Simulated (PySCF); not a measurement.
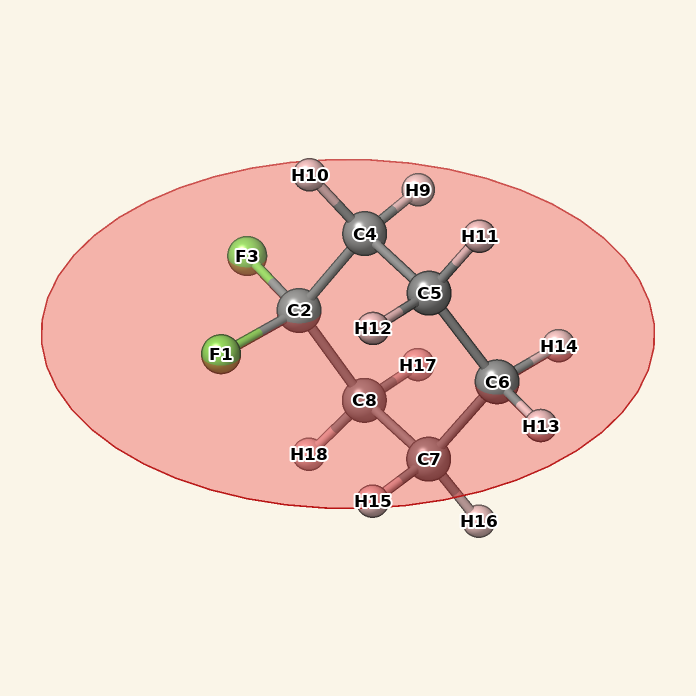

A disc through the centre of mass is drawn in. Atoms fade into the background with distance from the viewer. Computed geometry: PBE0-D3(BJ)/def2-SVP optimisation. No frequency run is at hand to confirm it as a minimum.

Q: Is the plane of the disc a mirror plane of the structure?

A: Yes. The reflection leaves F1, C2, F3, C6, H13, H14 in place and moves C4 ↔ C8; C5 ↔ C7; H9 ↔ H17; H10 ↔ H18; H11 ↔ H16; H12 ↔ H15. The point group is Cs.

Run time: the PBE0-D3(BJ)/def2-SVP geometry optimisation behind this (18 atoms in its input) took 87 s (wall time) on one thread (processor not recorded).
